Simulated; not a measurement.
# NbIn2 in the AlB2 type: Migdal–Eliashberg transition temperature, part 2 of 2

Wanted: λ, ω_log and Tc of NbIn2 in the AlB2 type. The cell shown first is a relaxed one, from steps not shown here.

DFT PBEsol, scalar-relativistic, plane waves, PAW; PAW set soft_1.

So far, coupling constant λ: step 2 (electron–phonon run: q 3×3×2, k 6×6×8, scattering 8×8×12) 0.683.

The structure was built from a prototype and need not be the compound's stable phase.

### Step 3. Electron–phonon run: scattering mesh 12×12×20

The next rung changes the scattering mesh, which samples the Fermi surface.

File input.yaml:

```yaml
crystal:
  lattice:
    - [4.8884644561, 0.0, 0.0]
    - [-2.444232228, 4.2335344045, 0.0]
    - [0.0, 0.0, 2.8992335142]
  atoms:
    - { symbol: Nb, position: [0.0, 0.0, 0.0] }
    - { symbol: In, position: [0.3333333333, 0.6666666667, 0.5] }
    - { symbol: In, position: [0.6666666667, 0.3333333333, 0.5] }
kpoints:
  mp_grid: { grid: [6, 6, 8] }
hamiltonian:
  xc: pbesol
  pseudopotentials: { kind: paw, paw: { folder: soft_1 }, xc_functional: pbe }
scf:
  occupations: { method: methfessel_paxton, width: 0.2 }
output:
  eigenvalues: true
phonons:
  method: dfpt
  qmesh: [3, 3, 2]
  temperatures: { t_max: 1000, t_step: 50 }
  qpath:
    path:
      - [[0.0, 0.0, 0.0], [0.5, 0.0, 0.0], [0.33333333, 0.33333333, 0.0], [0.0, 0.0, 0.0], [0.0, 0.0, 0.5], [0.5, 0.0, 0.5], [0.33333333, 0.33333333, 0.5], [0.0, 0.0, 0.5]]
      - [[0.5, 0.0, 0.5], [0.5, 0.0, 0.0]]
      - [[0.33333333, 0.33333333, 0.5], [0.33333333, 0.33333333, 0.0]]
    npoints: 10
  electrical_resistivity:
    mesh: [12, 12, 20]
    temperatures: [20.0, 50.0, 77.0, 100.0, 150.0, 200.0, 300.0, 400.0, 600.0, 800.0]
  superconductivity: { mesh: [12, 12, 20] }
```

On the command line:

```bash
$ dft run input.yaml --threads 4 --pin off --max-ram 12288MiB --backend cpu --events-out ev --progress --plain --runs-dir out
```

Numbers of over 12 decimals in the logs are rounded to 6 here.

Log:

```text
[...]
Crystal: 3 atoms, lattice volume = 60.001 Å³
Basis set: ecut = 420 eV, 1143 PW (Γ), exchange–correlation on 72×72×40 points (8 copies of the dense FFT grid, shifted against one another)
Bands: 24, of which v1, the nominal top of the filled ones, is band 20 counted from 1 (19 counted from 0)
Symmetry: 24 space group operations
k-points: 35 of 288
[...]
SCF iter   1: F=—  HF=-15546.472947 eV  |F-HF|=—  |Δ(HF+E_count)|=         —  Δρ=4.84e-2  dr2=1.70e0  ethr=3.10e-3  ⟨swp⟩=5.4  Hψ=3758  notcnv=0
[...]
SCF iter   9: F=-15545.836573 eV  HF=-15545.836573 eV  |F-HF|=0.00e0  |Δ(HF+E_count)|=  2.18e-11  S|Δr|=    0.00e0  Δρ=1.42e-7  dr2=8.08e-12  ethr=1.00e-12  ⟨swp⟩=4.0  Hψ=4013  notcnv=0
SCF 1 converged in 9 iterations: F = -15545.836573 eV  dr2 = 8.08e-12
[...]
NSCF: frozen V_eff on 35 k-points
[...]
SCF iter   1: F=—  HF=-15546.472947 eV  |F-HF|=—  |Δ(HF+E_count)|=         —  Δρ=4.84e-2  dr2=1.70e0  ethr=3.10e-3  ⟨swp⟩=5.4  Hψ=3758  notcnv=0
[...]
SCF iter   9: F=-15545.836573 eV  HF=-15545.836573 eV  |F-HF|=1.82e-12  |Δ(HF+E_count)|=  2.18e-11  S|Δr|=    0.00e0  Δρ=1.42e-7  dr2=8.10e-12  ethr=1.00e-12  ⟨swp⟩=1.1  Hψ=2535  notcnv=0
SCF 2 converged in 9 iterations: F = -15545.836573 eV  dr2 = 8.10e-12
[...]
SCF converged after 9 iterations
[...]
Free energy (F): -15545.836573 eV
[...]
Internal energy: -15545.838758 eV  (E = F + TS)
E sigma→0 (E₀):  -15545.837119 eV
Entropy (-TS):   0.002185 eV (0.728 meV/atom)
Fermi energy:    14.895846 eV
[...]
--- Band table (eV; the first three rows and the last of 35) ---
  k-point 0: bands = [... 16 lower, 11.5019, 12.7594, 12.7601, 16.0864, 16.0864, 17.2450, 17.2450, 19.0897]
  k-point 1: bands = [... 16 lower, 11.8213, 12.9896, 13.2819, 15.2749, 15.2749, 18.0433, 18.0433, 19.0033]
  k-point 2: bands = [... 16 lower, 12.7197, 13.7141, 14.0954, 14.1771, 14.1771, 17.4830, 18.5868, 18.5868]
  k-point 34: bands = [... 16 lower, 12.2671, 12.2671, 13.7129, 15.4450, 16.2731, 16.2731, 16.4124, 16.4124]
[...]
ASR residual: 1.391e-4 → 0.000e0 eV/Å²; symmetrization residual: 5.545e-7 eV/Å²
  ASR residual per site (eV/Å²): 1.39e-4 2.72e-5 2.72e-5
  Γ frequencies (cm⁻¹): 0.00 0.00 0.00 41.99 106.98 108.85 108.85 174.22 174.22
--- Phonons (arbitrary-q DFPT): 6 irreducible q on the 3×3×2 mesh ---
[...]
interpolated dispersion: 93 rows × 9 modes
[...]
--- Electrical resistivity: potentials and phonons of a 3×3×2 supercell ---
[...]
at the Fermi level of each mesh (of a tensor a third of its trace):
[...]
12×12×20                     0.7118              3.8909    0.5310    0.6569          10.207
         6×6×10                     0.7984              4.0651    0.6248    0.8481          10.015
          3×3×5                     1.2125              3.7233    0.6644    0.9066          11.257
  resistivity on the deck's mesh, µΩ·cm:
[...]
20.00     3.0601e-1              no     3.8393e-1     3.8393e-1     1.5015e-1       6.3509e-1         3.7401e-1
     50.00      3.8453e0              no      4.6424e0      4.6424e0      2.2511e0        5.7065e0          4.3338e0
     77.00      8.5386e0              no      1.0262e1      1.0262e1      5.0922e0        1.1519e1          9.4701e0
    100.00      1.2565e1              no      1.5091e1      1.5091e1      7.5149e0        1.6446e1          1.3849e1
    150.00      2.1010e1              no      2.5242e1      2.5242e1      1.2547e1        2.6916e1          2.3014e1
    200.00      2.9245e1              no      3.5168e1      3.5168e1      1.7400e1        3.7281e1          3.1940e1
    300.00      4.5691e1              no      5.5054e1      5.5054e1      2.6963e1        5.8291e1          4.9718e1
    400.00      6.2367e1              no      7.5283e1      7.5283e1      3.6536e1        7.9983e1          6.7670e1
    600.00      9.6397e1              no      1.1664e2      1.1664e2      5.5917e1        1.2537e2          1.0406e2
    800.00      1.3075e2              no      1.5829e2      1.5829e2      7.5659e1        1.7261e2          1.4053e2
[...]
vibrations of 18 cells: unjudged by the run; compare a larger repeat
[...]
--- Superconductivity: potentials and phonons of a 3×3×2 supercell ---
           mesh         λ    ħω_log (meV)  μ* declared at (meV)
       12×12×20    0.5310          10.207               12.380
         6×6×10    0.6248          10.015               12.200
          3×3×5    0.6644          11.257               13.156
  λ by the species' shares of the modes' patterns: Nb 0.2711, In 0.2599
[...]
0.08      2.323         2.386         2.182         2.177         2.667         2.660          2.667
      0.10      1.808         1.853         1.644         1.641         2.110         2.104          2.109
      0.12      1.358         1.389         1.195         1.196         1.632         1.629          1.631
      0.13      1.158         1.184         1.003         1.005         1.422         1.421          1.421
      0.14      0.976         0.996         0.833         0.836         1.231         1.232          1.231
      0.16      0.664         0.677         0.551         0.557         0.902         0.906          0.903
      0.20      0.243         0.247         0.196         0.203         0.439         0.448          0.441
[...]
vibrations of 18 cells: unjudged by the run; compare a larger repeat
[...]
```

It took 2.6 min on 4 threads of Arm Neoverse V2, shared host; peak memory 1.2 GiB; 9.7 min of CPU time.

This step gave:

```
resistivity at 300 K                 : 45.69 μΩ cm, mean of the axes
coupling constant λ                  : 0.531
density of states at the Fermi level : 0.7118 states/eV a spin and cell
log mean phonon energy ħω_log        : 10.21 meV
transport coupling constant λ_tr     : 0.7379, 0.7379, 0.4948 (xx, yy, zz)
Drude plasma energy                  : 3.551, 3.551, 4.494 eV (xx, yy, zz)
resistivity times mean free path     : 20.99, 20.99, 12.66 × 10⁻¹⁶ Ω m² (xx, yy, zz)
second-moment phonon energy ħω₂      : 12.38 meV
```

Transition temperatures:

```csv
μ*,McMillan Tc (K),Allen–Dynes Tc (K),isotropic Fermi-surface Tc (K),isotropic full bandwidth Tc (K),anisotropic Fermi-surface Tc (K),anisotropic full bandwidth Tc (K),anisotropic narrow window Tc (K)
0.08,2.32,2.39,2.18,2.18,2.67,2.66,2.67
0.1,1.81,1.85,1.64,1.64,2.11,2.1,2.11
0.12,1.36,1.39,1.2,1.2,1.63,1.63,1.63
0.13,1.16,1.18,1,1.01,1.42,1.42,1.42
0.14,0.976,0.996,0.833,0.836,1.23,1.23,1.23
0.16,0.664,0.677,0.551,0.557,0.902,0.906,0.903
0.2,0.243,0.247,0.196,0.203,0.439,0.448,0.441
```

The Eliashberg function α²F has structure finer than the step of the table below, so its rows give means over 2 meV, whole bins alone (the curve runs from 0.095 to 24.2 meV). Peaks (meV: height): α²F 4.8: 0.107, 10.3: 0.365, 11.5: 0.433, 13.5: 0.325, 15.3: 0.390, 22.6: 0.231; α²F tr 5.8: 0.131, 10.3: 0.572, 11.5: 0.644, 15.3: 0.373, 20.7: 0.195, 22.6: 0.234.

Eliashberg function α²F against phonon energy; means over each step:

```csv
phonon energy (meV),α²F,α²F tr
2,0.00574,0.00709
4,0.0549,0.0645
6,0.0725,0.0913
8,0.0472,0.0565
10,0.266,0.396
12,0.306,0.415
14,0.276,0.279
16,0.211,0.215
18,0.0377,0.0456
20,0.0950,0.113
22,0.131,0.134
```

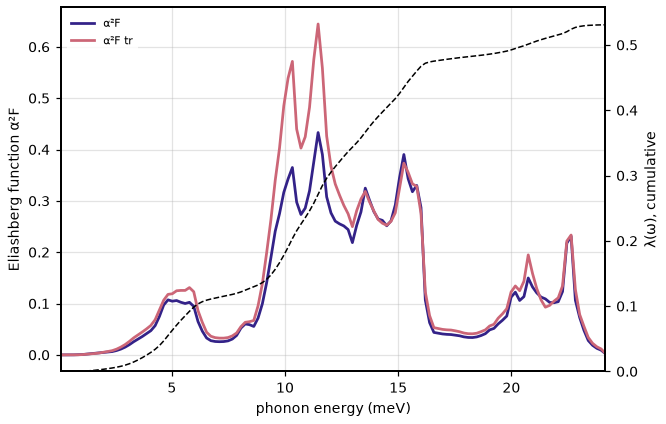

Eliashberg function α²F, plotted against phonon energy. The dashed line is the running λ.

The Eliashberg function α²F has structure finer than the step of the table below, so its rows give means over 1 meV, whole bins alone (the curve runs from 0.095 to 24.2 meV). Peaks (meV: height): α²F 4.8: 0.107, 10.3: 0.365, 11.5: 0.433, 13.5: 0.325, 15.3: 0.390, 22.6: 0.231; Nb 10.3: 0.289, 11.5: 0.337, 13.5: 0.210, 15.3: 0.270; In 4.8: 0.0977, 13.5: 0.115, 15.3: 0.120, 20.7: 0.131, 22.6: 0.200.

The Eliashberg function α²F by phonon energy; means over each step:

```csv
phonon energy (meV),α²F,Nb,In
1,9.0e-4,2.6e-4,6.5e-4
2,0.00478,0.00145,0.00335
3,0.0177,0.00353,0.0141
4,0.0486,0.00643,0.0422
5,0.101,0.00952,0.0920
6,0.0785,0.00741,0.0711
7,0.0276,0.00369,0.0239
8,0.0460,0.0102,0.0358
9,0.115,0.0693,0.0462
10,0.307,0.237,0.0702
11,0.328,0.255,0.0724
12,0.306,0.224,0.0829
13,0.254,0.153,0.101
14,0.280,0.183,0.0971
15,0.319,0.219,0.0998
16,0.222,0.144,0.0784
17,0.0418,0.0210,0.0208
18,0.0355,0.0125,0.0230
19,0.0472,0.00972,0.0375
20,0.0969,0.0131,0.0837
21,0.125,0.0149,0.110
22,0.124,0.0152,0.109
23,0.101,0.0195,0.0816
```

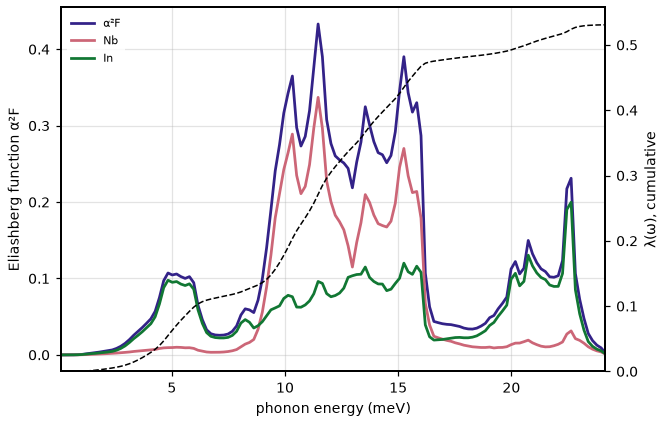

Eliashberg function α²F, plotted against phonon energy. The dashed line is the running λ.

Anisotropic full-bandwidth solution, weighted at the Fermi level. Gaps:

```csv
mu*,T (K),mean gap (meV),5 % (meV),95 % (meV),mean Z
0.1,0.526,0.291,0.233,0.4,1.54
0.1,1.05,0.275,0.221,0.377,1.54
0.1,1.58,0.218,0.177,0.298,1.54
0.1,1.89,0.146,0.12,0.198,1.54
0.13,0.355,0.191,0.149,0.271,1.54
0.13,0.71,0.179,0.141,0.254,1.54
0.13,1.07,0.142,0.112,0.199,1.54
0.13,1.28,0.0947,0.0746,0.132,1.54
0.16,0.227,0.118,0.0889,0.173,1.54
0.16,0.453,0.11,0.0837,0.161,1.54
0.16,0.68,0.0866,0.0649,0.126,1.54
0.16,0.816,0.0576,0.0427,0.083,1.54
```

Table of dTc/da2F by phonon energy:

```csv
phonon energy (meV),dTc/da2F (K/meV)
2,4.82
4,3.45
6,2.67
8,2.17
10,1.81
12,1.55
14,1.35
16,1.19
18,1.06
20,0.952
22,0.863
24,0.787
```

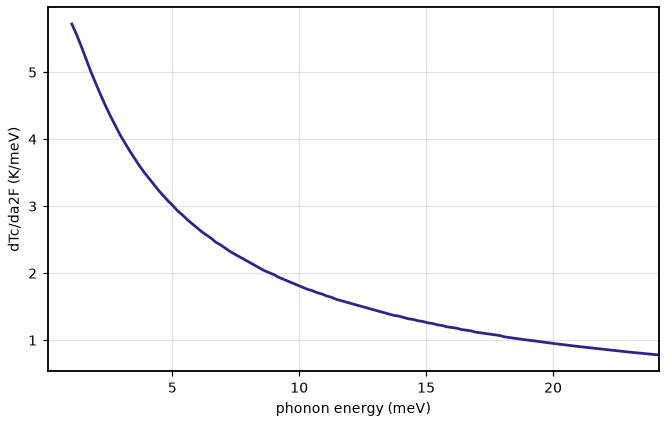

dTc/da2F, plotted against phonon energy.

Share of the Fermi-level states against lambda of a state:

```csv
lambda of a state,share of the Fermi-level states
0.331,0.0077
0.391,0.248
0.451,0.320
0.511,0.107
0.570,0.110
0.630,0.0805
0.690,0.0467
0.749,0.0027
0.809,0.0275
0.869,0
0.928,0
0.988,0.0062
1.050,3.0e-4
1.110,0.0105
1.170,0.0032
1.230,0.0086
1.290,0.0059
1.350,0
1.410,0.0088
1.470,0.0013
1.530,7.0e-4
1.580,0.0019
1.640,0.0027
1.700,0
```

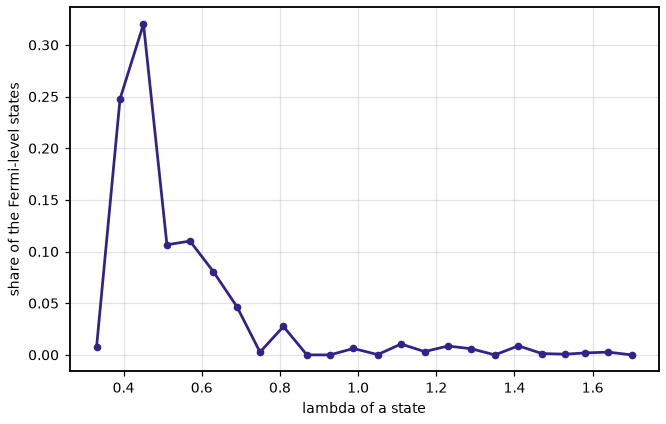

Share of the Fermi-level states against lambda of a state.

### Step 4. Outcome

```json
{"meshes": "q 3×3×2, k 6×6×8, scattering 12×12×20", "coupling constant λ": "0.531", "log mean phonon energy ħω_log": "10.2 meV", "Allen–Dynes Tc at μ* = 0.1": "1.85 K", "Allen–Dynes Tc at μ* = 0.13": "1.18 K", "anisotropic Eliashberg Tc at μ* = 0.1": "2.1 K", "anisotropic Eliashberg Tc at μ* = 0.13": "1.42 K"}
```

**Reading.** In the last run (PBEsol, q 3×3×2, k 6×6×8, scattering 12×12×20), with λ = 0.53 and ħω_log = 10.2 meV, Tc at μ* = 0.13 is 1.2 K by McMillan's formula, 1.2 K by Allen and Dynes's and 1.4 K by the anisotropic Eliashberg equations. Raising μ* from 0.10 to 0.16 lowers the Allen–Dynes value from 1.9 to 0.68 K. The mean gap at a quarter of Tc gives 2Δ/k_B Tc = 3.12, against 3.53 in weak-coupling theory. The gap spreads from 0.15 to 0.27 meV over nine tenths of the Fermi surface. By the run's own test λ is not converged in the fine mesh: it moves by 18 % between the two finest. The run's transport test calls it not converged in the mesh; ρ(300 K) moves by 24 % in the component that moves most. These meshes are coarse. Over the runs, λ takes the values 0.683 and 0.531, in the order shown. The structure is a hand-built model. The compound is a prototype filled by a generator; whether it can be made, and whether it orders so, was not tested. μ* is a typed number, phonons are harmonic, and spin fluctuations are left out; at μ* = 0.13 McMillan's formula turns 1 % in λ into about 4.5 % in Tc.

[Logs are printed without paths, hosts, clocks, repeated set-up lines and the standing remarks that a program may print on its own settings, such as how far it seeks lower states.]

[Hosts, paths, dates, database ids (printed as entryN), source tags and the programs' standing remarks are cut or masked in the printed files.]
